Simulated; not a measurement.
**Single-point calculation of O**

The run: single-point calculation of O (2 atoms in the cell). Method and program: DFT, PBE, all-electron PAW with datasets made for the crystal, scalar-relativistic, no spin polarisation.

It belongs to a series of runs on one base structure; here: volume scaled by 1, crystal datasets.

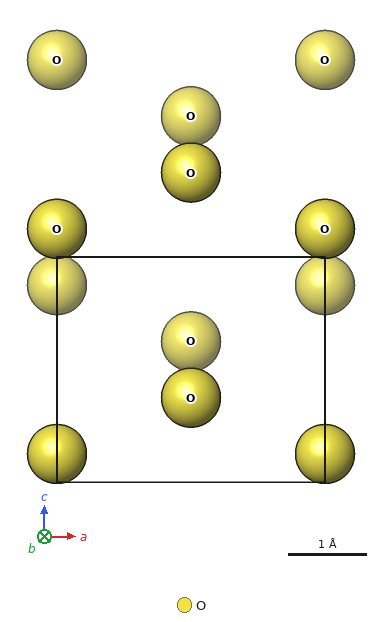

Fig. 1: The structure (ball-and-stick view of the cell 2 times as large as that of the calculation, set on its symmetry axes, repeated 1 × 1 × 2, along the b axis).

The input:
```yaml
crystal:
  lattice:
    - [-1.7346224916, 1.7346224916, 1.4571419799]
    - [1.7346224916, -1.7346224916, 1.4571419799]
    - [1.7346224916, 1.7346224916, -1.4571419799]
  atoms:
    - { symbol: O, position: [-0.375, -0.125, -0.25] }
    - { symbol: O, position: [0.375, 0.125, 0.25] }
kpoints:
  mp_grid: { grid: [18, 18, 18] }
scf:
  occupations: { method: fermi_dirac, width: 0.08 }
hamiltonian:
  xc: pbe
  pseudopotentials: { kind: all_electron, datasets: crystal }
output:
  forces: true
  stress: true
  eigenvalues: true
```

Launched with:
```bash
dft run input.yaml --threads 1 --pin off --max-ram 2048MiB --backend cpu --events-out ev --progress --plain --runs-dir out
```

The program's output:
```
hamiltonian.pseudopotentials.datasets: crystal makes datasets for this crystal and solves the spheres of its atoms anew in each pass: cutoff 480.0 eV, the density's 1920.0 eV; recipe 962967380b77.33, for an error of 0.50 meV an atom under PBE, 1.0 meV for the cell; an energy difference from a run of another recipe may be off by several times the error for the cell, under r2SCAN by more, where some 0.1 meV an atom stays at smaller errors; O in spheres of 0.937 Å, 6 of its electrons in bands
Engine: dft, aarch64-unknown-linux-gnu
Pseudopotentials: kind: all_electron
Pseudopotential: O, paw, valence charge 6, recommended cutoff 480 eV (normal), crystal/all_electron/pbe/scalar/gaussian/O, Koelling and Harmon's equation, gaussian nucleus
Functional definition: PBE
  parameter kappa = 0.804
  parameter beta = 0.06672455060314922
  exchange = pbe_x(kappa = kappa, mu = beta*pi^2/3)
  correlation = pbe_c(beta = beta)
Crystal: 2 atoms, lattice volume = 17.538 Å³
Basis set: ecut = 480 eV, 401 PW (Γ), exchange–correlation on 48×48×48 points (8 copies of the dense FFT grid, shifted against one another)
Bands: 10, of which v1, the nominal top of the filled ones, is band 6 counted from 1 (5 counted from 0)
Symmetry: 16 space group operations
Space group: I41/amd (ITA 141), of the structure as read, at distance tolerance 2.6e-5 Å
k-points: 480 of 5832
Non-local potential: O, projectors of the file, l = 0: 1, l = 1: 2
PAW form: soft (Blöchl's): semilocal exchange-correlation on the pseudo side does not see the compensation charge
PAW one-centre angular grid: O, 110 points (default); XC on its mesh's 1923 points in the sphere
Initial density: superposition of atomic densities (neutral atoms: chi_scale 0, normalization atom)
Initial wavefunctions: pseudopotential atomic-orbital guess
Functional: x = pbe(κ = 0.804, μ = 0.2195149727645171), c = pbe(β = 0.06672455060314922)
iter 1 solved again at ethr=1.88e-3 eV; its pass at ethr=1.00e-1 eV (dr2=2.26e-1 eV) is discarded
SCF iter   1: F=—  HF=-4088.367671 eV  |F-HF|=—  |Δ(HF+E_count)|=         —  Δρ=7.02e-2  dr2=2.22e-1  ethr=1.88e-3  ⟨swp⟩=3.1  Hψ=26639  notcnv=0
preconditioner: auto → none  [metal: Δε(μ)=0.025 eV  Ē_g=17.484 eV  σ=0.080 eV  W_gap=0.08  n_scr=0 (ndim 8)  ℏωp=30.7 eV  f_vac=0.000  D(μ)=0.63/eV (n_scr^D=0)]
SCF iter   2: F=—  HF=-4088.298052 eV  |F-HF|=—  |Δ(HF+E_count)|=   6.96e-2  Δρ=2.67e-2  dr2=3.24e-2  ethr=1.85e-3  ⟨swp⟩=2.0  Hψ=9601  notcnv=0
iter 3 solved again at ethr=1.11e-6 eV; its pass at ethr=2.70e-4 eV (dr2=1.33e-4 eV) is discarded
SCF iter   3: F=—  HF=-4088.289483 eV  |F-HF|=—  |Δ(HF+E_count)|=   8.57e-3  Δρ=1.38e-3  dr2=1.33e-4  ethr=1.11e-6  ⟨swp⟩=2.0  Hψ=22738  notcnv=0  defer=1
SCF iter   4: F=—  HF=-4088.289504 eV  |F-HF|=—  |Δ(HF+E_count)|=   2.12e-5  Δρ=3.55e-4  dr2=1.17e-5  ethr=1.11e-6  ⟨swp⟩=2.0  Hψ=7985  notcnv=0  defer=1
SCF iter   5: F=—  HF=-4088.289510 eV  |F-HF|=—  |Δ(HF+E_count)|=   6.03e-6  Δρ=7.74e-5  dr2=5.24e-7  ethr=9.78e-8  ⟨swp⟩=2.0  Hψ=7880  notcnv=0  defer=1
SCF iter   6: F=-4088.289510 eV  HF=-4088.289510 eV  |F-HF|=1.62e-8  |Δ(HF+E_count)|=   2.38e-8  Δρ=1.51e-5  dr2=1.27e-8  ethr=4.37e-9  ⟨swp⟩=3.0  Hψ=10812  notcnv=0  defer=1
SCF 1 converged in 6 iterations: F = -4088.289510 eV  dr2 = 1.27e-8
  Residual-converged pass: ⟨swp⟩=2.3  Hψ=7822  notcnv=0  max |occ|·‖R‖ = 5.1e-6 eV (tolerance 5.3e-6 eV)  dr2=1.28e-8  dr2_onsite=1.76e-8  max |Δocc| = 3.3e-8
  greatest PAW one-centre occupation: 0.912 electrons in one spin orbital (limit 2), on the O atom at site 1 (counted from 0), in its partial waves of l = 0
```

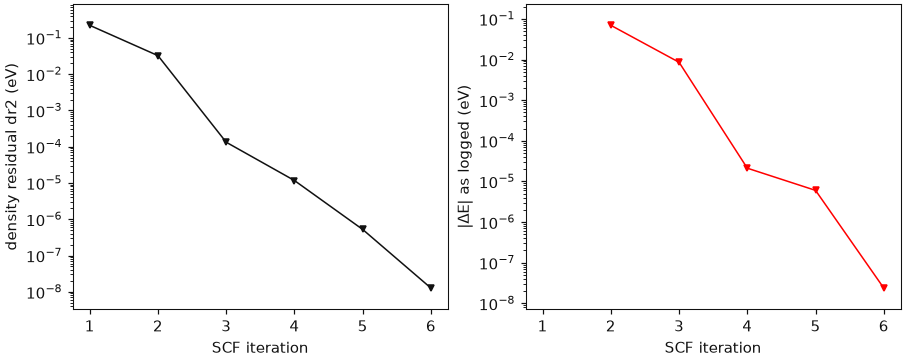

Fig. 2: Convergence of the self-consistent field: density residual dr2 and size of the energy change against the SCF iteration. The residual falls at every step.

```
SCF converged after 6 iterations
Free energy (F): -4088.289510 eV
Harris-Foulkes:  -4088.289510 eV  (|F-HF|=1.62e-8)
Internal energy: -4088.275269 eV  (E = F + TS)
E sigma→0 (E₀):  -4088.282390 eV
Entropy (-TS):   -0.014241 eV (-7.120 meV/atom)
Past the cutoff: the bands carry plane waves up to 1.75 times it, of which those up to 1.5 times it add -0.000078 eV an atom, each by itself; the spheres take 0.000047 eV an atom off the energy for waves past 1.75 times it
By the cutoff:   a pressure is off by up to 0.005 GPa (1.2 times the spheres' own share and the shells' term, over an atom's volume, and 0.004 GPa: a bound that held against runs at twice the plane waves)
Past the cutoffs: a stress includes 0.0012 GPa for waves and charges beyond them, in addition to the slope of what the spheres take
In the spheres:  the bands' charges fall short by 6.1e-8 e at most (sound up to 1e-3)
Fermi energy:    4.596041 eV
--- Per-component energies (eV) ---
  E_band       = -46.401597
  E_kinetic    = 279.130198
  E_local      = -374.164622  (includes V_loc(G=0)·N_el)
  E_nonlocal   = -49.137936
  E_hartree    = 179.159459
  E_xc         = -119.607026
  E_vxc        = -155.346936  (∫ρ·V_xc dr)
  E_paw        = -3983.234221  (= ΣΔE_a)
  E_vpaw       = -784.448961  (= ΣTr[D̂ρ^β])
  E_ewald      = -699.671009
  E_smearing   = -0.014241  (= −TS)
  E_closure    = 679.249888  (closes the sum)
  Σ components = -4088.289510   (vs F -4088.289510, Δ=4.55e-13)
  The terms above E_closure are by the made datasets' own strengths, without shells solved beside the bands.
--- Forces (eV/Å), atoms counted from 1 ---
  atom   1  O      0.00000000     0.00000000     0.00000000
  atom   2  O      0.00000000     0.00000000     0.00000000
  max |Σ_I F_I| component: 2.08e-17 eV/Å
--- Stress (GPa, compression-positive) ---
       -0.001825       0.000000       0.000000
        0.000000      -0.001825       0.000000
        0.000000      -0.000000       0.000542
  P = ⅓ Tr σ = -0.0010 GPa (-0.010 kbar)
--- Band table (eV; the first three rows and the last of 480) ---
  k-point 0: bands = ["-17.4763", "-8.7289", "-0.0822", "-0.0822", "2.9207", "3.3696", "5.6554", "5.6554"]
  k-point 1: bands = ["-17.4285", "-8.8364", "-0.0821", "-0.0202", "2.8284", "3.4023", "5.5957", "5.7144"]
  k-point 2: bands = ["-17.2854", "-9.1460", "-0.0807", "0.1563", "2.5843", "3.4998", "5.4241", "5.8572"]
  k-point 479: bands = ["-12.9822", "-12.9822", "-3.0207", "-3.0207", "2.5297", "2.5297", "7.3750", "7.3750"]
```

Summary:

| quantity | value |
| --- | --- |
| outcome | converged |
| space group (tolerance 0.01 Å) | I4₁/amd (141) |
| electrons in bands (core shells apart) | 12 |
| free energy | −4088.2895 eV |
| Fermi energy | 4.596 eV |
| pressure | 0.00 GPa |
| largest force (length of the vector) | under 0.001 eV/Å |
| hardware | 1 thread of Arm Neoverse V2, 24 GiB of memory available, shared host |
| wall time | 14 s |
| peak memory | 0.58 GiB |
